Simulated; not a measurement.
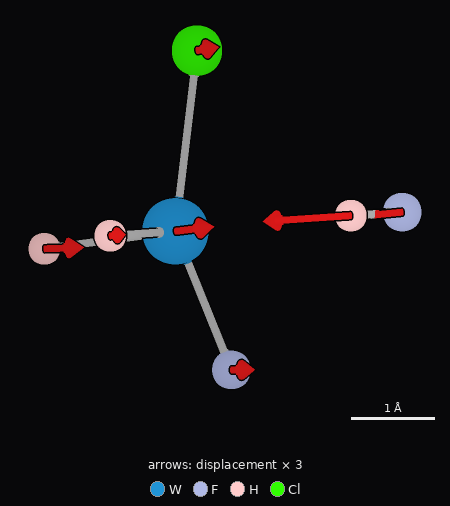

This is a relaxation of WH3ClF2. The starting structure is drawn; red arrows show the displacements, 3 times their true length. The two geometries are superimposed by the best rigid fit.

Style: ball-and-stick. Shown at a tilt.

The run was meant to prepare an end point of a later path (reaction) calculation, from a guessed geometry; whether the relaxed structure still is that end point isn't judged here.

Method: RKS PBE/def2-SVP.

Input file:
```yaml
crystal:
  periodic: [false, false, false]
  atoms:
    - { symbol: W, position_ang: [-0.310784, 0.240366, -0.445086] }
    - { symbol: F, position_ang: [0.880748, 0.300466, 2.353542] }
    - { symbol: H, position_ang: [1.235981, -0.45313, 1.929905] }
    - { symbol: F, position_ang: [0.889346, 1.612666, -0.591375] }
    - { symbol: Cl, position_ang: [-2.161789, -0.478811, 0.594867] }
    - { symbol: H, position_ang: [0.526398, -1.163185, -0.857524] }
    - { symbol: H, position_ang: [-0.790301, 0.071628, -2.04483] }
basis:
  gaussian: { orbitals: def2-SVP }
hamiltonian:
  xc: pbe
relax:
  f_tol: 0.03
  max_steps: 50
```

Launched with:
```bash
dft run input.yaml --threads 2 --pin off --max-ram 3072MiB --backend cpu --events-out ev --progress --plain --runs-dir out
```

Describe the change and its energy.

The atom that moves furthest after the best rigid fit is H3 (0.44 Å). Largest moves by element: H 0.44 Å, F 0.29 Å, W 0.20 Å, Cl 0.12 Å. Among the contacts that change: W1–H3 2.918 → 2.291 Å, W1–F2 3.042 → 2.558 Å, F2–H3 0.935 → 0.973 Å. Among the angles between lasting bonds that change: H6–W1–H7 79.9° → 76.7°, F4–W1–H7 100.8° → 97.8°. After 8 geometry steps the energy has fallen by 0.121 eV. The largest force component goes from 0.33 to 0.013 eV/Å. The run took 21 s on 2 threads of Arm Neoverse V1, with other jobs on the host, peak memory 0.13 GiB.

Limits of the set-up: the start holds two separate molecules, 2.9 Å apart at their closest, whose relative position is a soft coordinate and is computed without a dispersion correction.
